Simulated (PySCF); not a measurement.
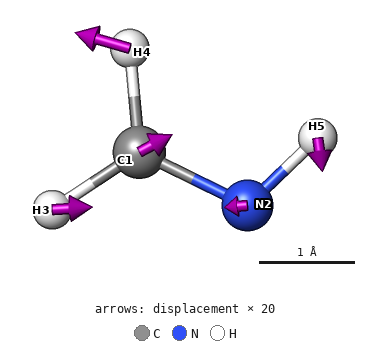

This is a relaxation of CH3N. The starting structure is drawn; purple arrows show the displacements, 20 times their true length. The two geometries are superimposed by the best rigid fit.

The picture is a ball-and-stick view, seen at a tilt.

The start comes from MMFF94s.

Computed with PySCF, PBE0-D3(BJ)/def2-SVP geometry optimisation, gas phase. 

**Describe the change and its energy.**

The atom that moves furthest after the best rigid fit is H4 (0.031 Å). By element the largest moves are H 0.031 Å, C 0.020 Å, N 0.013 Å. Some distances before and after: C1–N2 1.287 → 1.264 Å, C1–H4 1.102 → 1.107 Å. Among the angles between lasting bonds that change: N2–C1–H4 121.9° → 125.3°. After 6 geometry steps the energy has fallen by 2.75 kJ/mol. The largest force component goes from 1.8 to 0.0077 eV/Å. The run took about 2.9 core-seconds on a shared host.
